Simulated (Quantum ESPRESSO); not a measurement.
## PbHNO₄: band-structure run (part 1 of 2)

The run: band-structure run of PbHNO₄ (14 atoms in the cell). Method and program: Kohn-Sham DFT of a periodic cell, PBE, SSSP 1.3 efficiency PBE, no spin polarisation (Quantum ESPRESSO 7.5).

The structure was built on a prototype by a generator; it need not be a known phase.

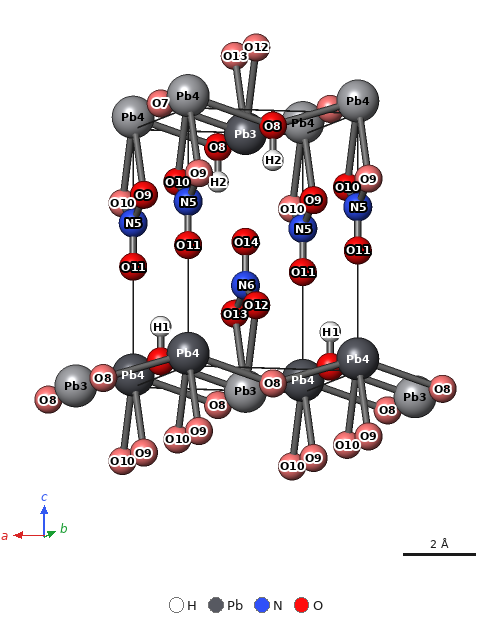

Fig. 1: The structure as given in the input (ball-and-stick view of the cell of the calculation, seen at an oblique angle; neighbours outside the cell are drawn fainter; atoms are numbered from 1 in the order of the input). An atom can appear more than once, as a periodic image.

### Summary

| quantity | value |
| --- | --- |
| outcome | converged |
| space group (tolerance 0.01 Å) | Pmmn (59) |
| electrons treated | 88 |
| free energy | −28799.9048 eV |
| Fermi energy | 4.750 eV |
| gap on the k-point mesh | 2.73 eV |
| gap on the band path | 2.73 eV |
| pressure | −0.17 GPa |
| largest force (length of the vector) | 0.069 eV/Å |
| hardware | 4 threads of Arm Neoverse V2, 24 GiB of memory available, shared host |
| wall time | 13 min (CPU time 50 min) |
| peak memory | 1.4 GiB |

### Notes

Further notes kept with the run: eigenvalues not converged. Spin–orbit coupling is left out, which matters for Pb.

### The input
```
&CONTROL
  calculation = 'scf'
  prefix = 'pwscf'
  outdir = './tmp'
  pseudo_dir = './pseudo'
  tprnfor = .true.
  tstress = .true.
  disk_io = 'low'
/
&SYSTEM
  ibrav = 0
  celldm(1) = 8
  nat = 14
  ntyp = 4
  ecutwfc = 60
  ecutrho = 480
  nbnd = 57
  occupations = 'smearing'
  smearing = 'fd'
  degauss = 0.00367493
/
&ELECTRONS
  conv_thr = 2.8d-09
  electron_maxstep = 120
  mixing_beta = 0.5
/
ATOMIC_SPECIES
H      1.0080 H.pbe-rrkjus_psl.1.0.0.UPF
Pb   207.2000 Pb.pbe-dn-kjpaw_psl.0.2.2.UPF
N     14.0070 N.pbe-n-radius_5.UPF
O     15.9990 O.pbe-n-kjpaw_psl.0.1.UPF
CELL_PARAMETERS alat
  1.1632516240629  -0.0000000000000  -0.0000000000000
 -0.0000000000000   1.3221468830944  -0.0000000000000
 -0.0000000000000  -0.0000000000000   1.7110218114929
ATOMIC_POSITIONS crystal
H      0.0000000000    0.5000000000    0.1931700000
H      0.5000000000    0.0000000000    0.8068300000
Pb     0.5000000000    0.5000000000    0.9525700000
Pb     0.0000000000    0.0000000000    0.0474300000
N      0.0000000000    0.0000000000    0.6365400000
N      0.5000000000    0.5000000000    0.3634600000
O      0.0000000000    0.5000000000    0.0586000000
O      0.5000000000    0.0000000000    0.9414000000
O      0.0000000000    0.1956900000    0.7299500000
O      0.0000000000    0.8043100000    0.7299500000
O      0.0000000000    0.0000000000    0.4675000000
O      0.5000000000    0.6956900000    0.2700500000
O      0.5000000000    0.3043100000    0.2700500000
O      0.5000000000    0.5000000000    0.5325000000
K_POINTS automatic
4 4 3 0 0 0
```

### File bands.in
```
&CONTROL
  calculation = 'bands'
  prefix = 'pwscf'
  outdir = './tmp'
  pseudo_dir = './pseudo'
  disk_io = 'low'
  verbosity = 'high'
/
&SYSTEM
  ibrav = 0
  celldm(1) = 8
  nat = 14
  ntyp = 4
  ecutwfc = 60
  ecutrho = 480
  nbnd = 57
  occupations = 'smearing'
  smearing = 'fd'
  degauss = 0.00367493
/
&ELECTRONS
  conv_thr = 1d-08
  electron_maxstep = 120
  mixing_beta = 0.5
  diago_full_acc = .true.
  startingwfc = 'random'
/
ATOMIC_SPECIES
H      1.0080 H.pbe-rrkjus_psl.1.0.0.UPF
Pb   207.2000 Pb.pbe-dn-kjpaw_psl.0.2.2.UPF
N     14.0070 N.pbe-n-radius_5.UPF
O     15.9990 O.pbe-n-kjpaw_psl.0.1.UPF
CELL_PARAMETERS alat
  1.1632516240629  -0.0000000000000  -0.0000000000000
 -0.0000000000000   1.3221468830944  -0.0000000000000
 -0.0000000000000  -0.0000000000000   1.7110218114929
ATOMIC_POSITIONS crystal
H      0.0000000000    0.5000000000    0.1931700000
H      0.5000000000    0.0000000000    0.8068300000
Pb     0.5000000000    0.5000000000    0.9525700000
Pb     0.0000000000    0.0000000000    0.0474300000
N      0.0000000000    0.0000000000    0.6365400000
N      0.5000000000    0.5000000000    0.3634600000
O      0.0000000000    0.5000000000    0.0586000000
O      0.5000000000    0.0000000000    0.9414000000
O      0.0000000000    0.1956900000    0.7299500000
O      0.0000000000    0.8043100000    0.7299500000
O      0.0000000000    0.0000000000    0.4675000000
O      0.5000000000    0.6956900000    0.2700500000
O      0.5000000000    0.3043100000    0.2700500000
O      0.5000000000    0.5000000000    0.5325000000
K_POINTS crystal
60
 0.0000000000  0.0000000000  0.0000000000 1
 0.1000000000  0.0000000000  0.0000000000 1
 0.2000000000  0.0000000000  0.0000000000 1
 0.3000000000  0.0000000000  0.0000000000 1
 0.4000000000  0.0000000000  0.0000000000 1
 0.5000000000  0.0000000000  0.0000000000 1
 0.5000000000  0.1250000000  0.0000000000 1
 0.5000000000  0.2500000000  0.0000000000 1
 0.5000000000  0.3750000000  0.0000000000 1
 0.5000000000  0.5000000000  0.0000000000 1
 0.4000000000  0.5000000000  0.0000000000 1
 0.3000000000  0.5000000000  0.0000000000 1
 0.2000000000  0.5000000000  0.0000000000 1
 0.1000000000  0.5000000000  0.0000000000 1
 0.0000000000  0.5000000000  0.0000000000 1
 0.0000000000  0.3750000000  0.0000000000 1
 0.0000000000  0.2500000000  0.0000000000 1
 0.0000000000  0.1250000000  0.0000000000 1
 0.0000000000  0.0000000000  0.0000000000 1
 0.0000000000  0.0000000000  0.1666666667 1
 0.0000000000  0.0000000000  0.3333333333 1
 0.0000000000  0.0000000000  0.5000000000 1
 0.0833333333  0.0000000000  0.5000000000 1
 0.1666666667  0.0000000000  0.5000000000 1
 0.2500000000  0.0000000000  0.5000000000 1
 0.3333333333  0.0000000000  0.5000000000 1
 0.4166666667  0.0000000000  0.5000000000 1
 0.5000000000  0.0000000000  0.5000000000 1
 0.5000000000  0.1000000000  0.5000000000 1
 0.5000000000  0.2000000000  0.5000000000 1
 0.5000000000  0.3000000000  0.5000000000 1
 0.5000000000  0.4000000000  0.5000000000 1
 0.5000000000  0.5000000000  0.5000000000 1
 0.4166666667  0.5000000000  0.5000000000 1
 0.3333333333  0.5000000000  0.5000000000 1
 0.2500000000  0.5000000000  0.5000000000 1
 0.1666666667  0.5000000000  0.5000000000 1
 0.0833333333  0.5000000000  0.5000000000 1
 0.0000000000  0.5000000000  0.5000000000 1
 0.0000000000  0.4166666667  0.5000000000 1
 0.0000000000  0.3333333333  0.5000000000 1
 0.0000000000  0.2500000000  0.5000000000 1
 0.0000000000  0.1666666667  0.5000000000 1
 0.0000000000  0.0833333333  0.5000000000 1
 0.0000000000  0.0000000000  0.5000000000 1
 0.0000000000  0.5000000000  0.0000000000 1
 0.0000000000  0.5000000000  0.1250000000 1
 0.0000000000  0.5000000000  0.2500000000 1
 0.0000000000  0.5000000000  0.3750000000 1
 0.0000000000  0.5000000000  0.5000000000 1
 0.5000000000  0.0000000000  0.5000000000 1
 0.5000000000  0.0000000000  0.3750000000 1
 0.5000000000  0.0000000000  0.2500000000 1
 0.5000000000  0.0000000000  0.1250000000 1
 0.5000000000  0.0000000000  0.0000000000 1
 0.5000000000  0.5000000000  0.0000000000 1
 0.5000000000  0.5000000000  0.1250000000 1
 0.5000000000  0.5000000000  0.2500000000 1
 0.5000000000  0.5000000000  0.3750000000 1
 0.5000000000  0.5000000000  0.5000000000 1
```

Command:
```bash
OMP_NUM_THREADS=1 mpirun -n 4 pw.x -nk 2 -in pw.in > pw.out
OMP_NUM_THREADS=1 mpirun -n 4 pw.x -nk 4 -in bands.in > bands.out
```

### Output
```
This program is part of the open-source Quantum ESPRESSO suite
     for quantum simulation of materials; please cite
         "P. Giannozzi et al., J. Phys.:Condens. Matter 21 395502 (2009);
         "P. Giannozzi et al., J. Phys.:Condens. Matter 29 465901 (2017);
         "P. Giannozzi et al., J. Chem. Phys. 152 154105 (2020);
          URL
     in publications or presentations arising from this work. More details at

     file Pb.pbe-dn-kjpaw_psl.0.2.2.UPF: wavefunction(s)  6S renormalized
     file O.pbe-n-kjpaw_psl.0.1.UPF: wavefunction(s)  2P renormalized
     Message from routine setup:
     using ibrav=0 with symmetry is DISCOURAGED, use correct ibrav instead

     K-points division:     npool     =       2
     Subspace diagonalization in iterative solution of the eigenvalue problem:
     a serial algorithm will be used

     --------------------
     sticks:   dense  smooth     PW     G-vecs:    dense   smooth      PW
     Min        1884     934    265               119660    42276    6311
     Max        1885     935    266               119663    42279    6314
     Sum        3769    1869    531               239323    84555   12625

     Using Slab Decomposition

     bravais-lattice index     =            0
     lattice parameter (alat)  =       8.0000  a.u.
     unit-cell volume          =    1347.3452 (a.u.)^3
     number of atoms/cell      =           14
     number of atomic types    =            4
     number of electrons       =        88.00
     number of Kohn-Sham states=           57
     kinetic-energy cutoff     =      60.0000  Ry
     charge density cutoff     =     480.0000  Ry
     scf convergence threshold =      2.8E-09
     mixing beta               =       0.5000
     number of iterations used =            8  plain     mixing
     Exchange-correlation= SLA  PW   PBX  PBC
                           (   1   4   3   4   0   0   0)

     celldm(1)=   8.000000  celldm(2)=   0.000000  celldm(3)=   0.000000
     celldm(4)=   0.000000  celldm(5)=   0.000000  celldm(6)=   0.000000

     crystal axes: (cart. coord. in units of alat)
               a(1) = (   1.163252  -0.000000  -0.000000 )
               a(2) = (  -0.000000   1.322147  -0.000000 )
               a(3) = (  -0.000000  -0.000000   1.711022 )

     reciprocal axes: (cart. coord. in units 2 pi/alat)
               b(1) = (  0.859659  0.000000  0.000000 )
               b(2) = (  0.000000  0.756346  0.000000 )
               b(3) = (  0.000000  0.000000  0.584446 )

     PseudoPot. # 1 for H  read from file:
     H.pbe-rrkjus_psl.1.0.0.UPF
     Pseudo is Ultrasoft, Zval =  1.0
     Generated using "atomic" code by A. Dal Corso  v.5.1
     Using radial grid of  929 points,  2 beta functions with:
                l(1) =   0
                l(2) =   0
     Q(r) pseudized with 0 coefficients

     PseudoPot. # 2 for Pb read from file:
     Pb.pbe-dn-kjpaw_psl.0.2.2.UPF
     Pseudo is Projector augmented-wave + core cor, Zval = 14.0
     Generated using "atomic" code by A. Dal Corso  v.5.0.99 svn rev. 10869
     Shape of augmentation charge: PSQ
     Using radial grid of 1281 points,  6 beta functions with:
                l(1) =   0
                l(2) =   0
                l(3) =   1
                l(4) =   1
                l(5) =   2
                l(6) =   2
     Q(r) pseudized with 0 coefficients

     PseudoPot. # 3 for N  read from file:
     N.pbe-n-radius_5.UPF
     Pseudo is Ultrasoft + core correction, Zval =  5.0
     Generated using "atomic" code by A. Dal Corso  v.5.1
     Using radial grid of 1085 points,  4 beta functions with:
                l(1) =   0
                l(2) =   0
                l(3) =   1
                l(4) =   1
     Q(r) pseudized with 0 coefficients

     PseudoPot. # 4 for O  read from file:
     O.pbe-n-kjpaw_psl.0.1.UPF
     Pseudo is Projector augmented-wave + core cor, Zval =  6.0
     Generated using "atomic" code by A. Dal Corso  v.5.0.99 svn rev. 10869
     Shape of augmentation charge: BESSEL
     Using radial grid of 1095 points,  4 beta functions with:
                l(1) =   0
                l(2) =   0
                l(3) =   1
                l(4) =   1
     Q(r) pseudized with 0 coefficients

     atomic species   valence    mass     pseudopotential
     H                 1.00     1.00800     H ( 1.00)
     Pb               14.00   207.20000     Pb( 1.00)
     N                 5.00    14.00700     N ( 1.00)
     O                 6.00    15.99900     O ( 1.00)

      8 Sym. Ops., with inversion, found ( 4 have fractional translation)

   Cartesian axes

     site n.     atom                  positions (alat units)
         1        H      tau(   1) = (   0.0000000   0.6610734   0.3305181  )
         2        H      tau(   2) = (   0.5816258   0.0000000   1.3805037  )
         3        Pb     tau(   3) = (   0.5816258   0.6610734   1.6298680  )
         4        Pb     tau(   4) = (   0.0000000   0.0000000   0.0811538  )
         5        N      tau(   5) = (   0.0000000   0.0000000   1.0891338  )
         6        N      tau(   6) = (   0.5816258   0.6610734   0.6218880  )
         7        O      tau(   7) = (   0.0000000   0.6610734   0.1002659  )
         8        O      tau(   8) = (   0.5816258   0.0000000   1.6107559  )
         9        O      tau(   9) = (   0.0000000   0.2587309   1.2489604  )
        10        O      tau(  10) = (   0.0000000   1.0634160   1.2489604  )
        11        O      tau(  11) = (   0.0000000   0.0000000   0.7999027  )
        12        O      tau(  12) = (   0.5816258   0.9198044   0.4620614  )
        13        O      tau(  13) = (   0.5816258   0.4023425   0.4620614  )
        14        O      tau(  14) = (   0.5816258   0.6610734   0.9111191  )

     number of k points=    18  Fermi-Dirac smearing, width (Ry)=  0.0037
                       cart. coord. in units 2pi/alat
        k(    1) = (   0.0000000   0.0000000   0.0000000), wk =   0.0416667
        k(    2) = (   0.0000000   0.0000000   0.1948154), wk =   0.0833333
        k(    3) = (   0.0000000   0.1890864   0.0000000), wk =   0.0833333
        k(    4) = (   0.0000000   0.1890864   0.1948154), wk =   0.1666667
        k(    5) = (   0.0000000  -0.3781728   0.0000000), wk =   0.0416667
        k(    6) = (   0.0000000  -0.3781728   0.1948154), wk =   0.0833333
        k(    7) = (   0.2149148   0.0000000   0.0000000), wk =   0.0833333
        k(    8) = (   0.2149148   0.0000000   0.1948154), wk =   0.1666667
        k(    9) = (   0.2149148   0.1890864   0.0000000), wk =   0.1666667
        k(   10) = (   0.2149148   0.1890864   0.1948154), wk =   0.3333333
        k(   11) = (   0.2149148  -0.3781728   0.0000000), wk =   0.0833333
        k(   12) = (   0.2149148  -0.3781728   0.1948154), wk =   0.1666667
        k(   13) = (  -0.4298296   0.0000000   0.0000000), wk =   0.0416667
        k(   14) = (  -0.4298296   0.0000000   0.1948154), wk =   0.0833333
        k(   15) = (  -0.4298296   0.1890864   0.0000000), wk =   0.0833333
        k(   16) = (  -0.4298296   0.1890864   0.1948154), wk =   0.1666667
        k(   17) = (  -0.4298296  -0.3781728   0.0000000), wk =   0.0416667
        k(   18) = (  -0.4298296  -0.3781728   0.1948154), wk =   0.0833333

     Dense  grid:   239323 G-vectors     FFT dimensions: (  72,  80,  96)

     Smooth grid:    84555 G-vectors     FFT dimensions: (  48,  54,  72)

     Initial potential from superposition of free atoms

     starting charge      87.9952, renormalised to      88.0000
     Starting wfcs are   60 randomized atomic wfcs
     Checking if some PAW data can be deallocated...

     Self-consistent Calculation

     iteration #  1     ecut=    60.00 Ry     beta= 0.50
     Davidson diagonalization with overlap
     ethr =  1.00E-02,  avg # of iterations =  5.8

     total energy              =   -2115.73912306 Ry
     estimated scf accuracy    <       2.63319388 Ry

     iteration #  2     ecut=    60.00 Ry     beta= 0.50
     Davidson diagonalization with overlap
     ethr =  2.99E-03,  avg # of iterations =  4.0

     total energy              =   -2116.47543546 Ry
     estimated scf accuracy    <       1.35790000 Ry

     iteration #  3     ecut=    60.00 Ry     beta= 0.50
     Davidson diagonalization with overlap
     ethr =  1.54E-03,  avg # of iterations =  2.0

     total energy              =   -2116.71376637 Ry
     estimated scf accuracy    <       0.07163402 Ry

     iteration #  4     ecut=    60.00 Ry     beta= 0.50
     Davidson diagonalization with overlap
     ethr =  8.14E-05,  avg # of iterations =  8.1

     total energy              =   -2116.74773160 Ry
     estimated scf accuracy    <       0.03134185 Ry

     iteration #  5     ecut=    60.00 Ry     beta= 0.50
     Davidson diagonalization with overlap
     ethr =  3.56E-05,  avg # of iterations =  3.2

     total energy              =   -2116.75166099 Ry
     estimated scf accuracy    <       0.00310974 Ry

     iteration #  6     ecut=    60.00 Ry     beta= 0.50
     Davidson diagonalization with overlap
     ethr =  3.53E-06,  avg # of iterations =  8.8

     total energy              =   -2116.75363041 Ry
     estimated scf accuracy    <       0.00128307 Ry

     iteration #  7     ecut=    60.00 Ry     beta= 0.50
     Davidson diagonalization with overlap
     ethr =  1.46E-06,  avg # of iterations =  4.0

     total energy              =   -2116.75387888 Ry
     estimated scf accuracy    <       0.00010954 Ry

     iteration #  8     ecut=    60.00 Ry     beta= 0.50
     Davidson diagonalization with overlap
     ethr =  1.24E-07,  avg # of iterations =  6.0

     total energy              =   -2116.75395229 Ry
     estimated scf accuracy    <       0.00001224 Ry

     iteration #  9     ecut=    60.00 Ry     beta= 0.50
     Davidson diagonalization with overlap
     ethr =  1.39E-08,  avg # of iterations =  5.8

     total energy              =   -2116.75395724 Ry
     estimated scf accuracy    <       0.00000068 Ry
```
